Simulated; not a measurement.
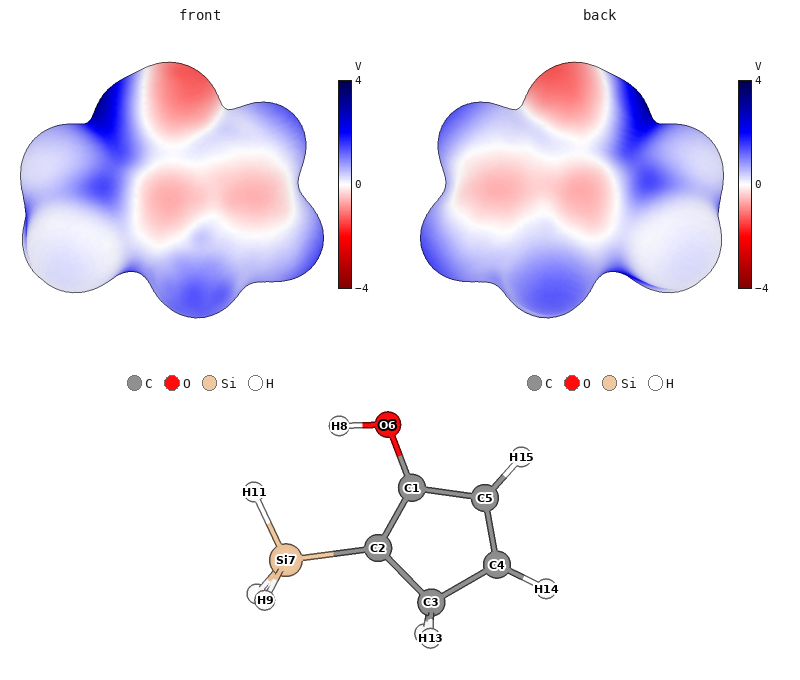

C₅H₈OSi. The electrostatic potential painted on the density surface at 0.004 e/bohr³, seen from the front and from behind; the colour scale runs from red (negative) to blue (positive). The bare structure is drawn below in the same view.

Geometry: B3LYP/def2-SVP.

These are results of an electronic-structure code, isolated molecule in a Gaussian basis; Kohn-Sham density functional theory, functional PBE0, not measurements.

```xyz
15

C    -1.0104   -0.3414    1.7533
C    -2.1315   -0.2968    0.9649
C    -2.9811    0.8447    1.4910
C    -2.1902    1.4008    2.6436
C    -1.0456    0.7012    2.7846
O     0.0495   -1.1696    1.7012
Si   -2.5258   -1.4116   -0.4593
H    -0.0688   -1.7994    0.9739
H    -2.6672   -0.6821   -1.7568
H    -3.7779   -2.2037   -0.2583
H    -1.3925   -2.3858   -0.6081
H    -3.9833    0.5099    1.8227
H    -3.1672    1.6231    0.7254
H    -2.5156    2.2432    3.2561
H    -0.2548    0.8479    3.5213
```

Where is the surface potential most negative and most positive?

Answer. The most negative region (about −1.3 V) lies over O6, the most positive (about +3.0 V) over H8. O6 is a likely acceptor of a hydrogen bond.

The run behind this (15 atoms in its input) took 5.4 s of wall time on 2 threads of Intel Xeon 6975P-C (Granite Rapids). Launch command: `dft run input.yaml --threads 2 --pin off --max-ram 5220MiB --events-out events.jsonl --progress --plain --runs-dir runs`. The host was shared, so the time is rough. The program was a development build.
